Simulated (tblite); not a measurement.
Frequency calculation of C₉H₁₀Si

C₉H₁₀Si, computed with GFN2-xTB harmonic vibrations, gas phase (tblite 0.8.0).

It belongs to a series of runs on one base structure; here: H on C replaced by Ph.

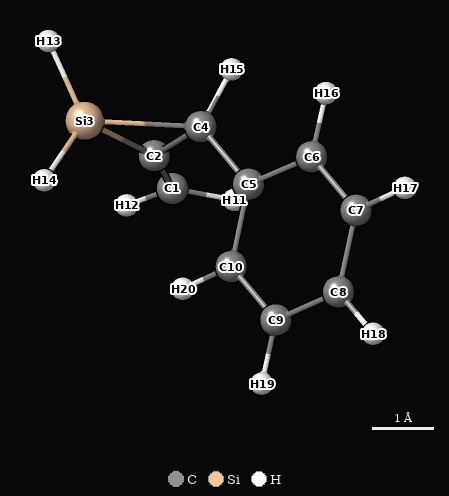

The structure as given in the input (ball-and-stick view, seen at a tilt; atoms are numbered from 1 in the order of the input).

## Key numbers

```json
{"quantity": "outcome", "value": "converged"}
{"quantity": "total energy", "value": "−707.3384 eV"}
{"quantity": "zero-point energy", "value": "94.8910 kcal/mol"}
{"quantity": "hardware", "value": "1 CPU thread, shared host"}
{"quantity": "wall time", "value": "1.6 s"}
{"quantity": "peak memory", "value": "0.18 GiB"}
```

## Input
```
{"job": {"kind": "ir", "xc": "GFN2-xTB", "basis": "xTB"}, "charge": 0, "multiplicity": 1}
C     -2.484226    -1.753677    -0.017677
C     -2.205277    -0.471210    -0.084794
Si    -2.418917     1.311733     0.363686
C     -1.141204     0.374002    -0.737518
C      0.265186     0.217458    -0.346850
C      1.284988     0.625446    -1.205091
C      2.611901     0.504239    -0.838767
C      2.949542    -0.028749     0.393927
C      1.945797    -0.436721     1.256933
C      0.619107    -0.312605     0.893104
H     -1.886048    -2.493772    -0.531971
H     -3.323667    -2.130074     0.546489
H     -3.426578     2.097661    -0.326478
H     -1.972604     1.770201     1.666202
H     -1.268160     0.495907    -1.810242
H      1.029838     1.039445    -2.171282
H      3.387521     0.824145    -1.520144
H      3.986422    -0.127168     0.679786
H      2.200980    -0.857275     2.219367
H     -0.159750    -0.638306     1.568285
```

The first line tells a small driver script what to run in tblite; the rest is the geometry in Å.

Launch command:
```bash
OMP_NUM_THREADS=1 python <driver script> task.json out
```

## Output
```
mode    cm-1     km/mol
  1      44.7      0.13
  2      74.2      0.02
  3     125.7      0.66
  4     191.4      1.36
  5     242.0      2.92
  6     267.3      1.70
  7     371.9      0.07
  8     380.9      3.39
  9     412.0      7.19
 10     448.0     25.75
 11     500.3     42.80
 12     532.7    160.41
 13     542.3     16.29
 14     590.2      0.48
 15     622.6     17.61
 16     664.8      9.99
 17     673.9      8.29
 18     712.5     21.98
 19     743.8    108.14
 20     762.3    110.96
 21     821.2     14.44
 22     872.4      0.04
 23     888.7      0.42
 24     898.0     15.44
 25     925.3      0.21
 26     927.7      0.23
 27     945.0     18.20
 28     965.6     30.94
 29     996.9      9.61
 30    1075.1     45.76
 31    1088.4      8.59
 32    1122.7      0.99
 33    1182.2      0.07
 34    1185.9      4.41
 35    1205.3      0.49
 36    1277.4     75.01
 37    1299.5     22.99
 38    1329.1      2.37
 39    1418.5      2.19
 40    1440.7      1.21
 41    1478.1     34.82
 42    1582.5      0.48
 43    1601.1     53.00
 44    1764.3      5.70
 45    2350.7    286.92
 46    2363.4    288.78
 47    2988.5     28.45
 48    3041.6     40.80
 49    3059.7     21.49
 50    3064.8     12.90
 51    3071.8     32.40
 52    3076.4    155.62
 53    3077.2     13.26
 54    3088.0     65.49
```

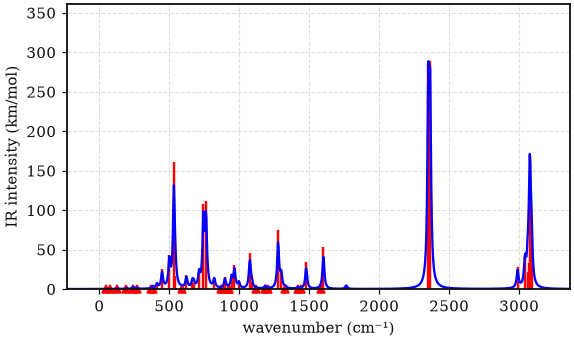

Harmonic infrared spectrum, unscaled: sticks (degenerate modes added up, dark ones marked on the axis) with a Lorentzian envelope of 16 cm⁻¹ full width, scaled to the tallest stick. 54 modes from 45 to 3088 cm⁻¹, none imaginary. The strongest line is at 2363 cm⁻¹ (289 km/mol).

Hardware used: one thread of Arm Neoverse N1. The machine was shared with other jobs.
